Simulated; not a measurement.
NaH: single-point calculation

The run: single-point calculation of NaH (F-43m, 2 atoms in the cell). Method and program: DFT, HSE06, plane waves, PAW, no spin polarisation (unnamed code).

The structure was built on a prototype by a generator. The geometry comes from this level: r2SCAN.

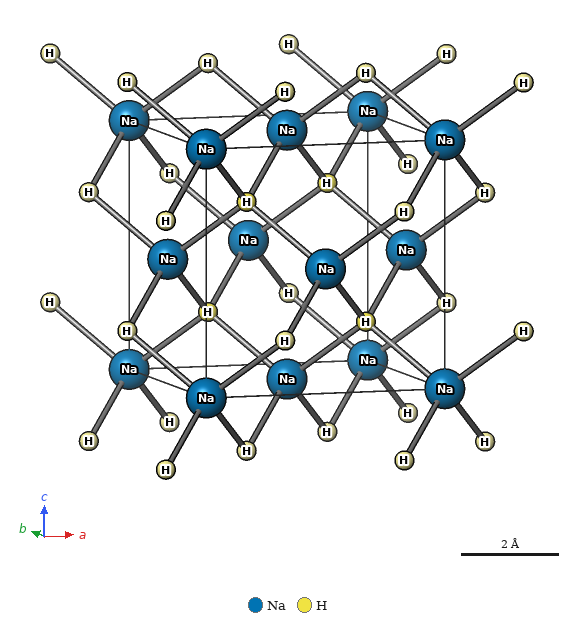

Figure 1. The structure as given in the input (ball-and-stick view of the cell 4 times as large as that of the calculation, set on its symmetry axes, seen slightly off an axis; neighbours outside the cell are drawn fainter). An atom can appear more than once, as a periodic image. Near neighbours in the periodic cell (some may lie outside the picture): Na has 4 H at 2.25 Å; H has 4 Na at 2.25 Å.

The input:
```yaml
crystal:
  lattice:
    - [0.0, 2.5969210614, 2.5969210614]
    - [2.5969210614, 0.0, 2.5969210614]
    - [2.5969210614, 2.5969210614, 0.0]
  atoms:
    - { symbol: Na, position: [0.0, 0.0, 0.0] }
    - { symbol: H, position: [0.25, 0.25, 0.25] }
kpoints:
  mp_grid: { grid: [6, 6, 6] }
  band_path:
    path:
      - [0.0, 0.0, 0.0]
      - [-0.5, -0.5, 0.0]
      - [-0.375, -0.375, 0.25]
      - [-0.375, 0.0, 0.375]
      - [0.0, 0.0, 0.5]
      - [-0.5, -0.25, 0.25]
      - [0.25, -0.5, -0.25]
    npoints: 1
hamiltonian:
  xc: hse06
scf:
  occupations: { method: fixed }
  n_extra_bands: 4
output:
  forces: true
  stress: true
  eigenvalues: true
```

Hardware: 4 threads of Arm Neoverse V1, 112 GiB of memory available, shared host.

Run as:
```bash
dft run input.yaml --threads 4 --pin off --max-ram 3686MiB --backend cpu --events-out ev --progress --plain --runs-dir out
```

Output:
```
Warning: output.stress: scf.convergence.dr2_threshold = 1e-7 eV (the SCF's general default) is looser than the 2e-10 eV advised for a printed stress (1e-10 eV for each atom of the cell: 2). What an SCF threshold leaves in a stress goes as its square root, and in the free energy as the threshold itself, and one threshold admits the most on a small cell: of the crystals measured, under no hybrid functional and no lock of the moments, on runs that ended without the residual-converged pass, on stresses that held no estimate of that error, the worst erred by over 100 MPa in a component at 1e-7 eV an atom and by under 5 at 1e-10. Set scf.convergence.dr2_threshold to 2e-10 eV or tighter. The threshold is an SCF's pass mark: one that does not reach it within its budget of iterations ends unconverged, or closes short of it on a stop that the run arms, and scf.convergence.dr2_threshold's page says what that costs each kind of run
Warning: output.stress: scf.exx.energy_threshold = 1e-6 eV is looser than the 2e-8 eV advised for a stress under a hybrid functional (1e-8 eV for each atom of the cell: 2). Every SCF of the exchange loop can meet its threshold on dr2 while the loop round them stops early: no threshold on dr2 bounds what that leaves in the stress. Set scf.exx.energy_threshold to 2e-8 eV or tighter. The threshold is the loop's pass mark: a loop that does not reach it within its budget of cycles ends unconverged, and scf.exx.energy_threshold's page has the law
scf.n_extra_bands = 4 over 5 filled bands (N_el = 10.0): the run solves 9 bands
Engine: dft, aarch64-unknown-linux-gnu
Pseudopotentials: kind: paw
Pseudopotential: Na, paw, valence charge 9, recommended cutoff 420 eV (normal), Na.paw
Pseudopotential: H, paw, valence charge 1, recommended cutoff 420 eV (normal), H.paw
Functional definition: HSE06
  parameter a = 0.25
  parameter omega = 0.11/bohr
  exchange = pbe_x - a*pbe_x_sr(omega) + a*exact_x_sr(omega)
  correlation = pbe_c
davidson cushion auto → on  (no smearing: the cushion is to keep the highest requested band from converging to the state above it; pin scf.eigensolver.cushion to override)
Crystal: 2 atoms, lattice volume = 35.027 Å³
Basis set: ecut = 420 eV, 701 PW (Γ), exchange–correlation on 50×50×50 points (8 copies of the dense FFT grid, shifted against one another)
Bands: 9, of which v1, the nominal top of the filled ones, is band 5 counted from 1 (4 counted from 0)
Symmetry: 24 space group operations
Space group: F-43m (ITA 216), of the structure as read, at distance tolerance 3.3e-5 Å
k-points: 16 of 216 (time reversal used)
Non-local potential: Na, projectors of the file, l = 0: 3, l = 1: 2, l = 2: 1
Non-local potential: H, projectors of the file, l = 0: 2, l = 1: 1
PAW form: soft (Blöchl's): semilocal exchange-correlation on the pseudo side does not see the compensation charge
PAW frozen core: Na, regenerated for the run's functional, and the local potential with it (the file was generated under x = pbe(κ = 0.804, μ = 0.2195149727645171), c = pbe(β = 0.06672455060314922))
PAW one-centre angular grid: Na, 110 points (default); XC on 96 Gauss nodes
PAW one-centre angular grid: H, 110 points (default); XC on 64 Gauss nodes
Initial density: superposition of atomic densities (neutral atoms: chi_scale 0, normalization atom), corrected by the library's trained network
Initial wavefunctions: pseudopotential atomic-orbital guess
Functional: x = pbe(κ = 0.804, μ = 0.2195149727645171), c = pbe(β = 0.06672455060314922), warm-up for x = pbe(κ = 0.804, μ = 0.2195149727645171) + 0.25 (exact − pbe) at short range (hse, ω = 0.20786987370883472 Å⁻¹), c = pbe(β = 0.06672455060314922); HSE06 as pw.x's `hse` composes it (authors' and Libxc's form: `xc: wpbeh`)
SCF iter   1: F=—  HF=-1502.582814 eV  |F-HF|=—  |Δ(HF+E_count)|=         —  Δρ=3.87e-4  dr2=3.68e-5  ethr=1.77e-3  ⟨swp⟩=2.0  Hψ=1083  notcnv=0
preconditioner: auto → none  [insulator: Δε(μ)=3.642 eV  Ē_g=9.997 eV  n_scr=8 (ndim 8)  ℏωp=8.9 eV  f_vac=0.089]
SCF iter   2: F=-1502.583027 eV  HF=-1502.582969 eV  |F-HF|=5.83e-5  |Δ(HF+E_count)|=   1.55e-4  Δρ=1.78e-4  dr2=4.75e-6  ethr=3.68e-7  ⟨swp⟩=3.9  Hψ=453  notcnv=0  defer=2
SCF 1 stopped early in 2 iterations: F = -1502.583027 eV  dr2 = 4.75e-6
  greatest PAW one-centre occupation: 0.999 electrons in one spin orbital (limit 2), on the Na atom at site 0 (counted from 0), in its partial waves of l = 0
Initial density: handed on by an earlier stage of this run
Initial wavefunctions: those handed on with the density
Functional: x = pbe(κ = 0.804, μ = 0.2195149727645171) + 0.25 (exact − pbe) at short range (hse, ω = 0.20786987370883472 Å⁻¹), c = pbe(β = 0.06672455060314922); HSE06 as pw.x's `hse` composes it (authors' and Libxc's form: `xc: wpbeh`)
Exchange kernel: α = 0.2500, screened, ω = 0.2079 Å⁻¹, Wigner–Seitz truncation, v(0) = 1045.9832 eV·Å³, q-mesh 6×6×6, nearest image of the exchange supercell L = 22.04 Å, pair-density grid 15×15×15, without the augmentation charges, whose exchange is taken in its separable form by FFT convolution over the k-point mesh (sized by the pseudopotential files, 24×24×24 at the most), smooth part of the exact exchange by density-matrix convolution
Frozen-core exchange: fock
SCF iter   1: F=—  HF=-1502.794453 eV  |F-HF|=—  |Δ(HF+E_count)|=         —  Δρ=5.07e-3  dr2=4.92e-3  ethr=4.75e-7  ⟨swp⟩=6.3  Hψ=739  notcnv=0
preconditioner: auto → none  [insulator: Δε(μ)=4.608 eV  Ē_g=11.257 eV  n_scr=8 (ndim 8)  ℏωp=8.9 eV  f_vac=0.089]
SCF iter   2: F=—  HF=-1502.791565 eV  |F-HF|=—  |Δ(HF+E_count)|=   2.89e-3  Δρ=9.77e-4  dr2=3.80e-4  ethr=4.75e-7  ⟨swp⟩=4.1  Hψ=582  notcnv=0
SCF iter   3: F=—  HF=-1502.792892 eV  |F-HF|=—  |Δ(HF+E_count)|=   1.33e-3  Δρ=6.03e-4  dr2=1.02e-4  ethr=4.75e-7  ⟨swp⟩=3.4  Hψ=505  notcnv=0
SCF iter   4: F=—  HF=-1502.792878 eV  |F-HF|=—  |Δ(HF+E_count)|=   1.34e-5  Δρ=1.61e-4  dr2=6.66e-6  ethr=4.75e-7  ⟨swp⟩=3.0  Hψ=438  notcnv=0
iter 5 solved again at ethr=4.92e-9 eV; its pass at ethr=5.69e-8 eV (dr2=4.92e-7 eV) is discarded
SCF iter   5: F=-1502.792892 eV  HF=-1502.792889 eV  |F-HF|=2.70e-6  |Δ(HF+E_count)|=   1.10e-5  Δρ=3.12e-5  dr2=6.43e-7  ethr=4.92e-9  ⟨swp⟩=2.0  Hψ=788  notcnv=0
SCF 2 stopped early in 5 iterations: F = -1502.792892 eV  dr2 = 6.43e-7
hybrid outer 1: dexx = +1.348e-3 eV, tail = 5.70e-6 eV
Exchange kernel: α = 0.2500, screened, ω = 0.2079 Å⁻¹, Wigner–Seitz truncation, v(0) = 1045.9832 eV·Å³, q-mesh 6×6×6, nearest image of the exchange supercell L = 22.04 Å, pair-density grid 15×15×15, without the augmentation charges, whose exchange is taken in its separable form by FFT convolution over the k-point mesh (sized by the pseudopotential files, 24×24×24 at the most), smooth part of the exact exchange by density-matrix convolution
Frozen-core exchange: fock
SCF iter   1: F=—  HF=-1502.792827 eV  |F-HF|=—  |Δ(HF+E_count)|=         —  Δρ=5.57e-5  dr2=6.21e-7  ethr=2.85e-7  ⟨swp⟩=2.0  Hψ=352  notcnv=0
preconditioner: auto → none  [insulator: Δε(μ)=4.638 eV  Ē_g=11.269 eV  n_scr=8 (ndim 8)  ℏωp=8.9 eV  f_vac=0.104]
SCF iter   2: F=—  HF=-1502.792826 eV  |F-HF|=—  |Δ(HF+E_count)|=   2.69e-7  Δρ=7.32e-6  dr2=1.28e-8  ethr=5.29e-9  ⟨swp⟩=3.0  Hψ=495  notcnv=0
SCF iter   3: F=-1502.792826 eV  HF=-1502.792826 eV  |F-HF|=9.78e-9  |Δ(HF+E_count)|=   5.95e-8  Δρ=6.60e-6  dr2=6.79e-9  ethr=4.85e-11  ⟨swp⟩=4.0  Hψ=542  notcnv=0
SCF 3 converged in 3 iterations: F = -1502.792826 eV  dr2 = 6.79e-9
  Residual-converged pass: ⟨swp⟩=2.0  Hψ=234  notcnv=0  max |occ|·‖R‖ = 2.3e-6 eV (tolerance 2.4e-6 eV)  dr2=6.79e-9  dr2_onsite=5.31e-9  max |Δocc| = 0.0e0
```

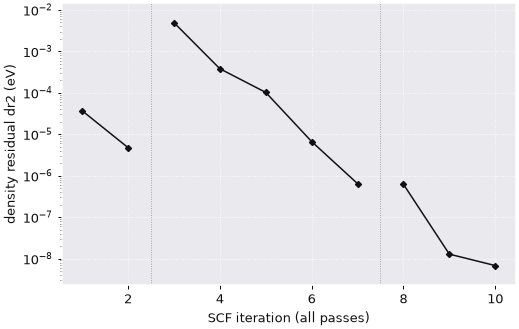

Figure 2. Convergence of the self-consistent field: density residual dr2 against the SCF iteration. The run starts with a semilocal functional; after that each stretch between dotted lines is one SCF of the hybrid functional between two exact rebuilds of the exchange operator by the outer loop. Early passes are stopped at a loose threshold. The passes take 2, 5 and 3 iterations.

```
hybrid outer 2: dexx = +5.408e-8 eV, tail = 2.53e-8 eV, Δε = 2.10e-3 eV (about 2.19e-4 eV left of the loop's levels)
NSCF: frozen V_eff on 7 k-points
hybrid SCF converged: 2 outer / 8 inner (+2 warm-up), last move |dexx| = 5.41e-8 eV, tail = 2.53e-8 eV
Stability not checked: this state was not tested for a lower state beside it, because the functional holds exact exchange (a hybrid, or Hartree-Fock), whose exchange loop this test does not read (fock_operator; see scf.lower_state_search)
Free energy (F): -1502.792826 eV
Frozen-core exchange: fock
Harris-Foulkes:  -1502.792826 eV  (|F-HF|=9.78e-9)
Internal energy: -1502.792826 eV  (E = F + TS)
E sigma→0 (E₀):  -1502.792826 eV
Fermi energy:    -1.102393 eV
--- Per-component energies (eV) ---
  E_band       = -265.941262
  E_kinetic    = 134.452228
  E_local      = -1417.295819  (includes V_loc(G=0)·N_el)
  E_nonlocal   = 116.761564
  E_hartree    = 516.301299
  E_xc         = -38.856851
  E_vxc        = -49.460224  (∫ρ·V_xc dr)
  E_exx        = -44.616211  (= α·E_x^exact, valence–valence)
  E_paw        = -228.331472  (= ΣΔE_a)
  E_vpaw       = 6.228969  (= ΣTr[D̂ρ^β])
  E_aug_tail   = -0.001203  (compensation charges beyond the density's cutoff)
  E_ewald      = -541.172450
  E_core_change = -0.033912  (= ΣΔE_core)
  E_smearing   = -0.000000  (= −TS)
  E_closure    = 0.000000  (closes the sum)
  Σ components = -1502.792826   (vs F -1502.792826, Δ=0.00e0)
--- Forces (eV/Å), atoms counted from 1 ---
  atom   1  Na    -0.00000000     0.00000000    -0.00000000
  atom   2  H      0.00000000    -0.00000000    -0.00000000
  max |Σ_I F_I| component: 3.23e-17 eV/Å
--- Stress (GPa, compression-positive) ---
        0.049779       0.000000       0.000000
        0.000000       0.049779      -0.000000
        0.000000      -0.000000       0.049779
  P = ⅓ Tr σ = 0.0498 GPa (0.498 kbar)
--- Band table (eV; the first three rows and the last of 16) ---
  k-point 0: bands = ["-55.1190", "-25.2709", "-25.2709", "-25.2709", "-4.1365", "8.4594", "13.6136", "13.6136", "13.6136"]
  k-point 1: bands = ["-55.1184", "-25.2823", "-25.2723", "-25.2723", "-3.7141", "7.2223", "12.4248", "13.2203", "13.2203"]
  k-point 2: bands = ["-55.1171", "-25.3048", "-25.2751", "-25.2751", "-2.6312", "4.8529", "11.2983", "12.8731", "12.8731"]
  k-point 15: bands = ["-55.1157", "-25.3081", "-25.2925", "-25.2861", "-1.1024", "5.5576", "6.3463", "8.0377", "12.6524"]
```

File bands.tsv:
```
# k_distance	band_0	band_1	band_2	band_3	band_4	band_5	band_6	band_7	band_8
# fermi_ev = -1.102393
# lock_threshold_ev = 1e-6
# [0, 0, 0] at k_distance = 0.000000
# [-0.5, -0.5, 0] at k_distance = 1.209737
# [-0.375, -0.375, 0.25] at k_distance = 1.637444
# [-0.375, 0, 0.375] at k_distance = 2.378254
# [0, 0, 0.5] at k_distance = 3.119064
# [-0.5, -0.25, 0.25] at k_distance = 3.974478
# [0.25, -0.5, -0.25] at k_distance = 6.237689
# levels_relative_to = fermi_ev
# free_energy_ev = -1502.792826
# largest_residual_norms_ev = 1.669e-4 1.314e-4 1.282e-4 2.431e-4 1.298e-4 1.705e-4 1.381e-4 1.687e-4 1.563e-3
0.000000	-54.016628	-24.168466	-24.168466	-24.168466	-3.034095	9.561789	14.715950	14.715950	14.715950
1.209737	-54.013260	-24.212418	-24.183442	-24.183442	-0.064019	6.127624	8.607624	11.023715	11.023715
1.637444	-54.013329	-24.204873	-24.192716	-24.180345	-0.063812	6.411558	7.159668	11.502263	11.618522
2.378254	-54.013329	-24.204873	-24.192716	-24.180345	-0.063812	6.411558	7.159668	11.502263	11.618522
3.119064	-54.014085	-24.213558	-24.174140	-24.174140	-0.740466	4.637703	12.053512	13.945432	13.945432
3.974478	-54.013257	-24.201179	-24.194536	-24.183754	0.021999	6.972330	7.202837	8.558998	15.541059
6.237689	-54.013257	-24.201179	-24.194536	-24.183754	0.021999	6.972330	7.202837	8.558998	15.541059
```

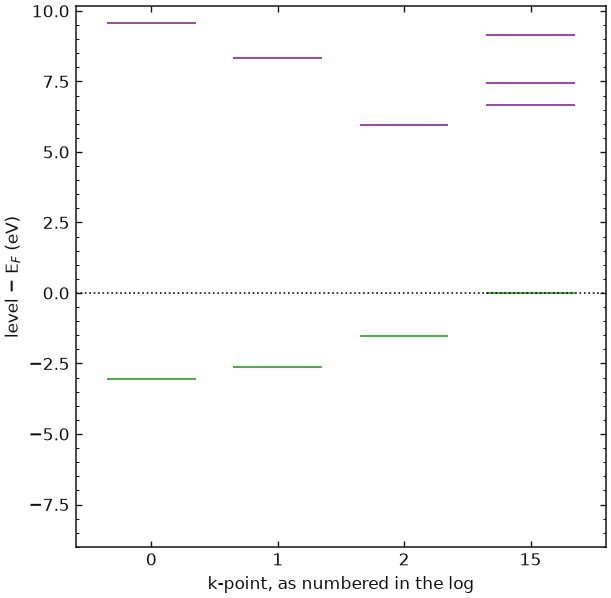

Figure 3. Kohn–Sham levels near the Fermi level (dotted) at the few k-points that the log prints; levels within 0.02 eV of each other stand side by side. Among these points the highest filled and lowest empty levels are 5.96 eV apart; the gap on the full mesh, 4.64 eV, has an edge at a point that isn't printed.

Key numbers:

| quantity | value |
| --- | --- |
| outcome | converged |
| space group (tolerance 0.01 Å) | F-43m (216) |
| electrons treated | 10 |
| free energy | −1502.7928 eV |
| Fermi energy | −1.102 eV |
| gap on the k-point mesh | 4.64 eV |
| pressure | 0.05 GPa |
| largest force (length of the vector) | under 0.001 eV/Å |
| wall time | 9.6 s (CPU time 34 s) |
| peak memory | 0.65 GiB |

Remarks:

Warnings of the run: the exchange loop's threshold is looser than advised for the stress; the SCF threshold is looser than advised for the printed stress.
